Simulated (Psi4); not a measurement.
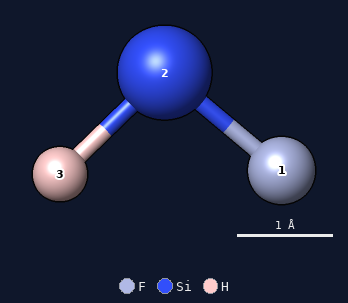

Figure 1. The structure as given in the input (ball-and-stick view, seen on its broad side; atoms are numbered from 1 in the order of the input). Bond lengths as drawn: F–Si 1.61 Å and H–Si 1.54 Å.

**Run report: SiHF, geometry relaxation (part 1 of 3)**

System: SiHF, SMILES F[SiH].
Method: B3LYP/def2-SVP, RKS, dispersion D3(BJ) (Psi4 1.11).

The geometry comes from this level: PBE0-D4/def2-TZVP.

Input (job.py)
```python
import psi4

psi4.set_memory(1600000000)
psi4.set_num_threads(1)
psi4.set_output_file('output.dat', False)

geom = psi4.geometry("""
0 1
F     -2.06017942     0.04610932    -1.13818204
Si     0.35300084     1.18939362     0.32843440
H      1.68639159    -1.35795719     0.78480326
units au
""")

psi4.set_options(dict(basis='def2-SVP', geom_maxiter=60))

e_tot, wfn = psi4.optimize('b3lyp-d3bj2b', return_wfn=True)
print(f'b3lyp-d3bj2b energy: {e_tot:.10f} Eh')
print(geom.to_string(dtype='xyz', units='Angstrom'))
```

Hardware: 1 thread of Intel Xeon @ 2.50GHz (Skylake/Cascade Lake), 160 GiB of memory available, shared host.

Run as:
```bash
python job.py
```

The program's output
```
Psi4 1.11 release

gradient() will perform analytic gradient computation.

   => Loading Basis Set <=

    Name: DEF2-SVP
    Role: ORBITAL
    Keyword: BASIS

   => B3LYP-D3(BJ): Empirical Dispersion <=

        s6 =       1.000000
        s8 =       1.988900
        a1 =       0.398100
        a2 =       4.421100

         ---------------------------------------------------------
                                   SCF
                              RKS Reference
                        1 Threads,   1525 MiB Core
         ---------------------------------------------------------

  ==> Geometry <==

    Molecular point group: cs
    Full point group: Cs

    Geometry (in Bohr), charge = 0, multiplicity = 1:

       Center              X                  Y                   Z               Mass
    ------------   -----------------  -----------------  -----------------  -----------------
         F           -1.733620235051    -0.640122291282     0.000000000000    18.998403162730
         SI           1.088083454591     0.508568279681     0.000000000000    27.976926534650
         H            2.475415081121    -2.050828238211     0.000000000000     1.007825032230

  Running in cs symmetry.

  Rotational constants: A =      7.46574  B =      0.55951  C =      0.52051 [cm^-1]
  Rotational constants: A = 223817.27009  B =  16773.80361  C =  15604.34839 [MHz]
  Nuclear repulsion =   48.194575458699951

  Charge       = 0
  Multiplicity = 1
  Electrons    = 24
  Nalpha       = 12
  Nbeta        = 12

  ==> Algorithm <==

  SCF Algorithm Type is DF.
  DIIS enabled.
  MOM disabled.
  Fractional occupation disabled.
  Guess Type is SAD.
  Energy threshold   = 1.00e-08
  Density threshold  = 1.00e-08
  Integral threshold = 1.00e-12

  ==> Primary Basis <==

  Basis Set: DEF2-SVP
    Blend: DEF2-SVP
    Number of shells: 17
    Number of basis functions: 37
    Number of Cartesian functions: 39
    Spherical Harmonics?: true
    Max angular momentum: 2

  ==> DFT Potential <==

   => LibXC <=

    Version 7.1.2

   => Composite Functional: B3LYP-D3BJ2B <=

    B3LYP-d3bj2b Hyb-GGA Exchange-Correlation Functional

    Deriv               =              1
    GGA                 =           TRUE
    Meta                =          FALSE

    Exchange Hybrid     =           TRUE
    MP2 Hybrid          =          FALSE

   => Exchange Functionals <=

    0.0800   Slater exchange
    0.7200         Becke 88

   => Exact (HF) Exchange <=

    0.2000               HF

   => Correlation Functionals <=

    0.1900   Vosko, Wilk & Nusair (VWN5_RPA)
    0.8100   Lee, Yang & Parr

   => LibXC Density Thresholds  <==

    XC_HYB_GGA_XC_B3LYP:  1.00E-15

   => Molecular Quadrature <=

    Radial Scheme          =       TREUTLER
    Pruning Scheme         =           NONE
    Nuclear Scheme         =       TREUTLER

    Blocking Scheme        =         OCTREE
    BS radius alpha        =              1
    Pruning alpha          =              1
    Radial Points          =             75
    Spherical Points       =            302
    Total Points           =          65191
    Total Blocks           =            552
    Max Points             =            253
    Max Functions          =             37
    Weights Tolerance      =       1.00E-15

   => Loading Basis Set <=

    Name: (DEF2-SVP AUX)
    Role: JKFIT
    Keyword: DF_BASIS_SCF

  ==> Integral Setup <==

  DFHelper Memory: AOs need 0.003 GiB; user supplied 1.054 GiB.
  SCF_SUBTYPE=INCORE selected. In-core MEM_DF algorithm will be used.
  Using in-core AOs.

  ==> MemDFJK: Density-Fitted J/K Matrices <==

    J tasked:                   Yes
    K tasked:                   Yes
    wK tasked:                   No
    Memory [MiB]:              1079
    Algorithm:                 Core
    Schwarz Cutoff:           1E-12
    Mask sparsity (%):       0.1461
    Fitting Condition:        1E-10

   => Auxiliary Basis Set <=

  Basis Set: (DEF2-SVP AUX)
    Blend: DEF2-UNIVERSAL-JKFIT
    Number of shells: 69
    Number of basis functions: 223
    Number of Cartesian functions: 268
    Spherical Harmonics?: true
    Max angular momentum: 4

  Cached 100.0% of DFT collocation blocks in 0.063 [GiB].

  Minimum eigenvalue in the overlap matrix is 4.0320757987E-02.
  Reciprocal condition number of the overlap matrix is 1.2062439670E-02.
    Using symmetric orthogonalization.

  ==> Pre-Iterations <==

  SCF Guess: Superposition of Atomic Densities via on-the-fly atomic UHF (no occupation information).

   -------------------------
    Irrep   Nso     Nmo
   -------------------------
     A'        27      27
     A"        10      10
   -------------------------
    Total      37      37
   -------------------------

  ==> Iterations <==

                           Total Energy        Delta E     RMS |[F,P]|

   @DF-RKS iter SAD:  -389.33864516335046   -3.89339e+02   0.00000e+00
   @DF-RKS iter   1:  -389.72384233721942   -3.85197e-01   1.30786e-02 ADIIS/DIIS
   @DF-RKS iter   2:  -389.62254871109889    1.01294e-01   2.34965e-02 ADIIS/DIIS
   @DF-RKS iter   3:  -389.77423598653797   -1.51687e-01   1.06092e-03 ADIIS/DIIS
   @DF-RKS iter   4:  -389.77491538514232   -6.79399e-04   2.23034e-04 ADIIS/DIIS
   @DF-RKS iter   5:  -389.77493678350726   -2.13984e-05   2.63249e-05 DIIS
   @DF-RKS iter   6:  -389.77493705169138   -2.68184e-07   4.68027e-06 DIIS
   @DF-RKS iter   7:  -389.77493706344700   -1.17556e-08   8.02044e-07 DIIS
   @DF-RKS iter   8:  -389.77493706387702   -4.30020e-10   1.60419e-07 DIIS
   @DF-RKS iter   9:  -389.77493706388697   -9.94760e-12   2.41696e-08 DIIS
   @DF-RKS iter  10:  -389.77493706388702   -5.68434e-14   1.63968e-09 DIIS
  Energy and wave function converged.

  ==> Post-Iterations <==

   Electrons on quadrature grid:
      Ntotal   =   24.0000016362 ; deviation = 1.636e-06

    Orbital Energies [Eh]
    ---------------------

    Doubly Occupied:

       1Ap   -66.162555     2Ap   -24.682290     3Ap    -5.327934
       1App   -3.693324     4Ap    -3.689316     5Ap    -3.683501
       6Ap    -1.166521     7Ap    -0.539665     8Ap    -0.447952
       2App   -0.441636     9Ap    -0.402064    10Ap    -0.245611

    Virtual:

       3App   -0.099887    11Ap     0.011548    12Ap     0.085471
      13Ap     0.169566    14Ap     0.331887     4App    0.385114
       5App    0.427769    15Ap     0.434912    16Ap     0.476519
       6App    0.489677    17Ap     0.515128    18Ap     0.650763
      19Ap     0.828271    20Ap     1.218589     7App    1.227348
      21Ap     1.251310    22Ap     1.520495     8App    1.538338
      23Ap     1.688444    24Ap     2.034033     9App    3.060859
      25Ap     3.063512    10App    3.126518    26Ap     3.154967
      27Ap     3.493670

    Final Occupation by Irrep:
             Ap   App
    DOCC [    10,    2 ]
    NA   [    10,    2 ]
    NB   [    10,    2 ]

  @DF-RKS Final Energy:  -389.77493706388702

   => Energetics <=

    Nuclear Repulsion Energy =             48.1945754586999513
    One-Electron Energy =                -636.6860556469549692
    Two-Electron Energy =                 224.3217375898684338
    DFT Exchange-Correlation Energy =     -25.6034196638287561
    Empirical Dispersion Energy =          -0.0017748016717946
    VV10 Nonlocal Energy =                  0.0000000000000000
    Total Energy =                       -389.7749370638870232

Computation Completed

Properties will be evaluated at   0.000000,   0.000000,   0.000000 [a0]

Properties computed using the SCF density matrix

 Multipole Moments:

 ------------------------------------------------------------------------------------
     Multipole            Electronic (a.u.)      Nuclear  (a.u.)        Total (a.u.)
 ------------------------------------------------------------------------------------

 L = 1.  Multiply by 2.5417464519 to convert [e a0] to [Debye]
 Dipole X            :         -1.7630106            2.1060013            0.3429907
 Dipole Y            :          0.7878877           -0.6919729            0.0959148
 Dipole Z            :          0.0000000            0.0000000            0.0000000
 Magnitude           :                                                    0.3561492

 ------------------------------------------------------------------------------------

	total time  =          3 seconds =       0.05 minutes

         ------------------------------------------------------------
                                   SCF GRAD
         ------------------------------------------------------------

  ==> Geometry <==

    Molecular point group: cs
    Full point group: Cs

    Geometry (in Bohr), charge = 0, multiplicity = 1:

       Center              X                  Y                   Z               Mass
    ------------   -----------------  -----------------  -----------------  -----------------
         F           -1.733620235051    -0.640122291282     0.000000000000    18.998403162730
         SI           1.088083454591     0.508568279681     0.000000000000    27.976926534650
         H            2.475415081121    -2.050828238211     0.000000000000     1.007825032230

  Nuclear repulsion =   48.194575458699951

  ==> Basis Set <==

  Basis Set: DEF2-SVP
    Blend: DEF2-SVP
    Number of shells: 17
    Number of basis functions: 37
    Number of Cartesian functions: 39
    Spherical Harmonics?: true
    Max angular momentum: 2

  ==> DFJKGrad: Density-Fitted SCF Gradients <==

    Gradient:                    1
    J tasked:                  Yes
    K tasked:                  Yes
    wK tasked:                  No
    Integrals threads:           1
    Memory [MiB]:             1144
    Schwarz Cutoff:          1E-12
    Fitting Condition:       1E-10

   => Auxiliary Basis Set <=

  Basis Set: (DEF2-SVP AUX)
    Blend: DEF2-UNIVERSAL-JKFIT
    Number of shells: 69
    Number of basis functions: 223
    Number of Cartesian functions: 268
    Spherical Harmonics?: true
    Max angular momentum: 4

   => Molecular Quadrature <=

    Radial Scheme          =       TREUTLER
    Pruning Scheme         =           NONE
    Nuclear Scheme         =       TREUTLER

    Blocking Scheme        =         OCTREE
    BS radius alpha        =              1
    Pruning alpha          =              1
    Radial Points          =             75
    Spherical Points       =            302
    Total Points           =          65191
    Total Blocks           =            552
    Max Points             =            253
    Max Functions          =             37
    Weights Tolerance      =       1.00E-15

  -Total Gradient:
     Atom            X                  Y                   Z
    ------   -----------------  -----------------  -----------------
       1        0.017404393270     0.005553470340     0.000000000000
       2       -0.014934729775    -0.007035168009     0.000000000000
       3       -0.002417066157     0.001451259475     0.000000000000

	total time  =          1 seconds =       0.02 minutes

    			-----------------------------------------

    			 OPTKING 3.0: for geometry optimizations

    			        with contributions from

    			-----------------------------------------

	                            ===> Fragment 1 <==

	 Z (Atomic Numbers)          Masses                          Geom
	       9.000000            18.998403         -1.73362024 -0.64012229  0.00000000
	      14.000000            27.976927          1.08808345  0.50856828  0.00000000
	       1.000000             1.007825          2.47541508 -2.05082824  0.00000000

	 - Coordinate -           - BOHR/RAD -       - ANG/DEG -
	 R(1,2)           =         3.046556           1.612168
	 R(2,3)           =         2.911220           1.540551
	 B(1,2,3)         =         1.680914          96.309290

	        --- Internal Coordinate Step in ANG or DEG, aJ/ANG or AJ/DEG ---
	-------------------------------------------------------------------------------
	           Coordinate      Previous         Force          Change          New
	           ----------      --------        ------          ------        ------
	               R(1,2)       1.61217        0.15000        0.01966       1.63182
	               R(2,3)       1.54055        0.02010        0.00845       1.54900
	             B(1,2,3)      96.30929        0.00032        1.50945      97.81874
	-------------------------------------------------------------------------------

	                                 ==> Convergence Check <==

	Measures of convergence in internal coordinates in au.

	Criteria marked as inactive (o), active & met (*), and active & unmet ( ).

	----------------------------------------------------------------------------------------------~
	   Step    Total Energy     Delta E     Max Force     RMS Force      Max Disp      RMS Disp   ~
	----------------------------------------------------------------------------------------------~
	  Convergence Criteria     1.00e-06 *    3.00e-04 *             o    1.20e-03 *             o~
	----------------------------------------------------------------------------------------------~
	     1    -389.77493706   -3.90e+02      1.82e-02      1.09e-02 o    3.71e-02      2.79e-02 o  ~
	----------------------------------------------------------------------------------------------

Next Geometry in Ang
	Fragment 1 (Ang)

	    F  -0.9420924936  -0.3299775711   0.0000000000
	   Si   0.5778301173   0.2638929776   0.0000000000
	    H   1.3325922713  -1.0887823581   0.0000000000

    Structure for next step:
    Molecular point group: cs
    Full point group: Cs

    Geometry (in Bohr), charge = 0, multiplicity = 1:

    F           -1.764964067931    -0.624219634063     0.000000000000
    SI           1.107273398588     0.498033056972     0.000000000000
    H            2.533567159526    -2.058152864215     0.000000000000

gradient() will perform analytic gradient computation.

  ==> Geometry <==

    Molecular point group: cs
    Full point group: Cs

    Geometry (in Bohr), charge = 0, multiplicity = 1:
```

Cost: the Psi4 run behind this (3 atoms in its input) took 11 s of wall time on one thread of Intel Xeon Platinum 8259CL (Skylake/Cascade Lake). The machine was shared with other jobs.
